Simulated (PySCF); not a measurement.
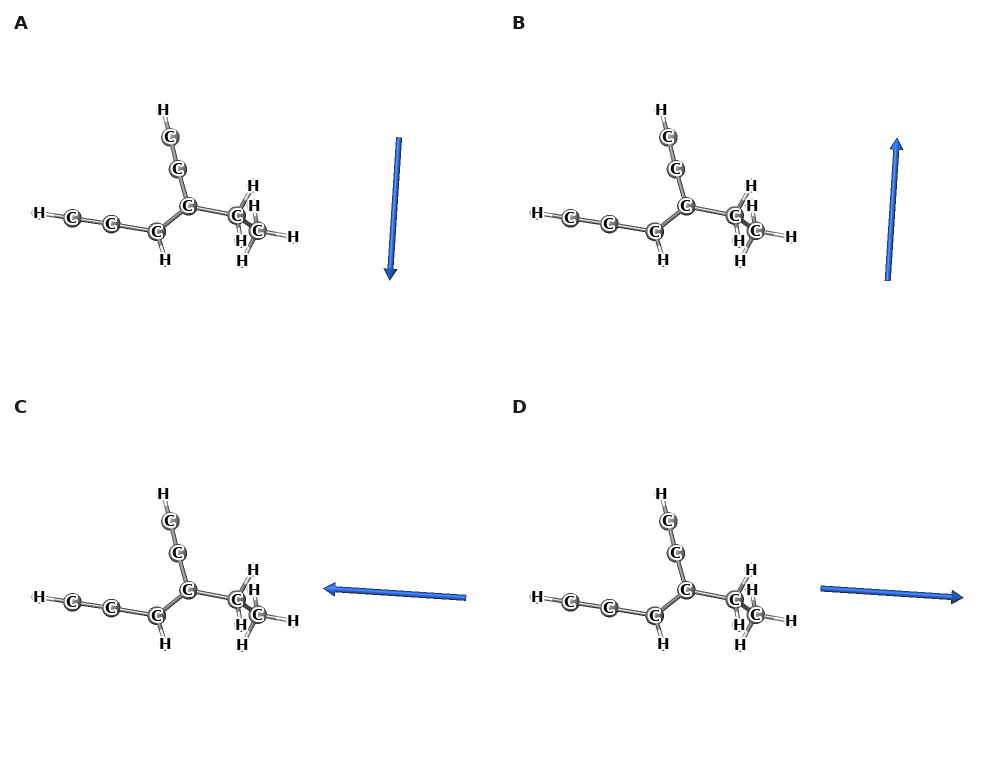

The same molecule four times, each with an arrow. The geometry was computed by an optimisation with GFN2-xTB. No frequency run is at hand to confirm it as a minimum. Properties computed with B3LYP/def2-SVPD, gas phase (PySCF 2.14.0).

### Which arrow points along the dipole moment, from the negative to the positive end?

D. The dipole moment is 0.80 D.

Cost: the TDDFT B3LYP/def2-SVPD run behind this (16 atoms in its input) needed 41 s (wall time) on one thread (processor not recorded).
